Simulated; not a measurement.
# C3H9ClSn (SMILES [CH3][Sn]([CH3])([CH3])[Cl]): what the fields show

Input

```
crystal:
  periodic: [false, false, false]
  atoms:
    - symbol: C
      position_ang: [-1.316334, 0.906460, 0.711615]
    - symbol: C
      position_ang: [1.983986, -0.164456, 1.723271]
    - symbol: C
      position_ang: [0.974050, -0.445677, -1.735113]
    - symbol: Cl
      position_ang: [1.596242, 2.833089, -0.294892]
    - symbol: Sn
      position_ang: [0.750788, 0.629414, 0.130753]
    - symbol: H
      position_ang: [-1.363726, 1.528435, 1.625282]
    - symbol: H
      position_ang: [-1.864462, 1.414287, -0.104196]
    - symbol: H
      position_ang: [-1.785639, -0.076671, 0.912358]
    - symbol: H
      position_ang: [1.893951, 0.480823, 2.617359]
    - symbol: H
      position_ang: [1.655124, -1.191289, 1.977352]
    - symbol: H
      position_ang: [3.040404, -0.188644, 1.395738]
    - symbol: H
      position_ang: [0.390831, 0.061653, -2.526543]
    - symbol: H
      position_ang: [0.606411, -1.483946, -1.617048]
    - symbol: H
      position_ang: [2.041570, -0.465817, -2.024751]
basis:
  gaussian: {orbitals: def2-SVPD}
magnetization: {spin_polarized: false, initial_magnetization: 0}
hamiltonian: {xc: pbe0}
output: {forces: true, orbitals: {seedname: orbitals}}
```

Command:

```sh
dft run input.yaml --threads 2 --pin off --max-ram 4350MiB --events-out events.jsonl --progress --plain --runs-dir runs
```

Geometry: PBE-D3(BJ)/def2-SVP; core potentials replace the inner electrons of Sn.

These are results of an electronic-structure code, isolated molecule in a Gaussian basis; Kohn-Sham density functional theory, functional PBE0, not measurements.

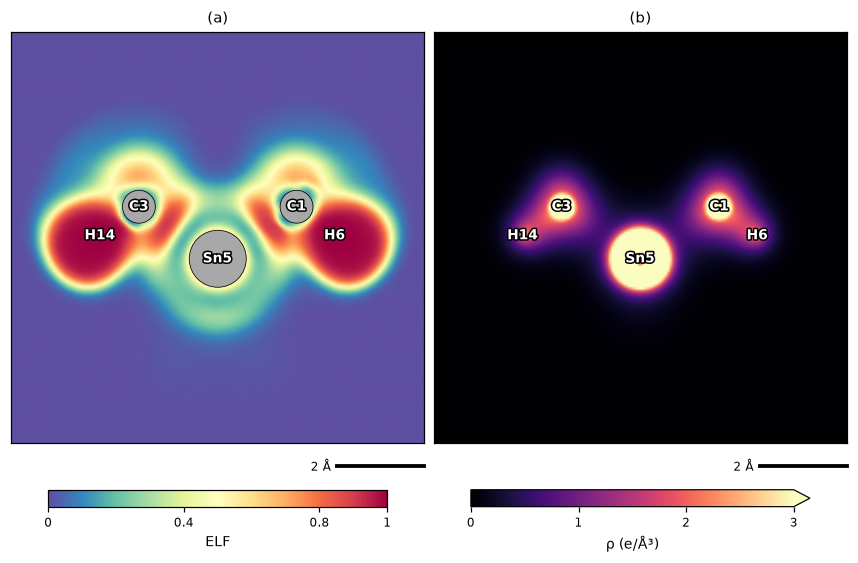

Figure 1. (a) electron localisation function; (b) electron density on the plane of atoms C1, Sn5 and C3. Grey discs cover the atomic cores in the ELF map.

> What do the fields say about this system?

The plane passes through C, Sn and H nuclei. C–Sn (2.16 Å): ρ at the midpoint is about 0.67 e/Å³; the ELF peaks at about 0.90 in the valence shell of C, 0.7 Å from its nucleus, and drops to about 0.20 between the two atoms. C–H (1.11 Å): ρ is about 1.9 e/Å³ halfway; the ELF climbs to about 1 towards the hydrogen, as it does in any bond to H (a covalent bond by its length).

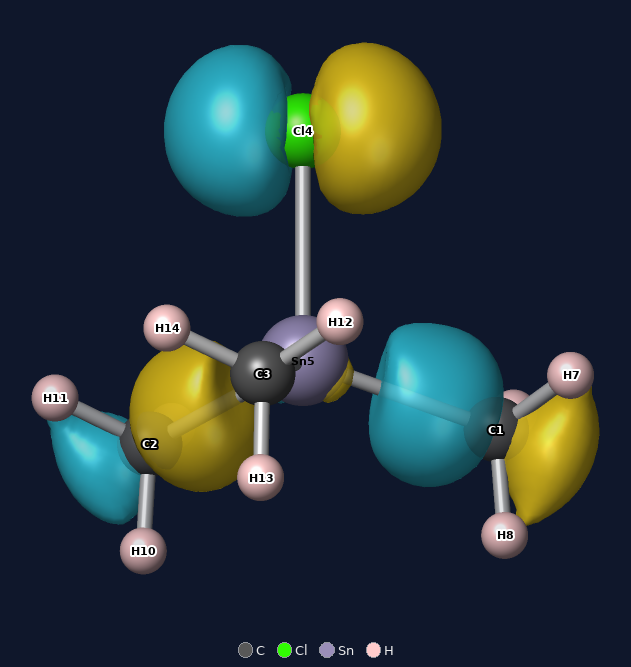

Figure 2. The HOMO at ±0.15 Å⁻³ᐟ² (yellow and cyan are the two phases), seen from one side.

> Describe this orbital and give its energy.

Its weight (Hirshfeld) is mainly on Cl4 (about 45 %), C1 (about 15 %), C2 (about 15 %) and Sn5 (about 15 %). It is one of a degenerate set, so its orientation is arbitrary. Its energy is −7.95 eV.

Run time: the run behind this (14 atoms in its input) needed 11 s on 2 threads of Arm Neoverse V1. The host was shared, and the program was a development build.
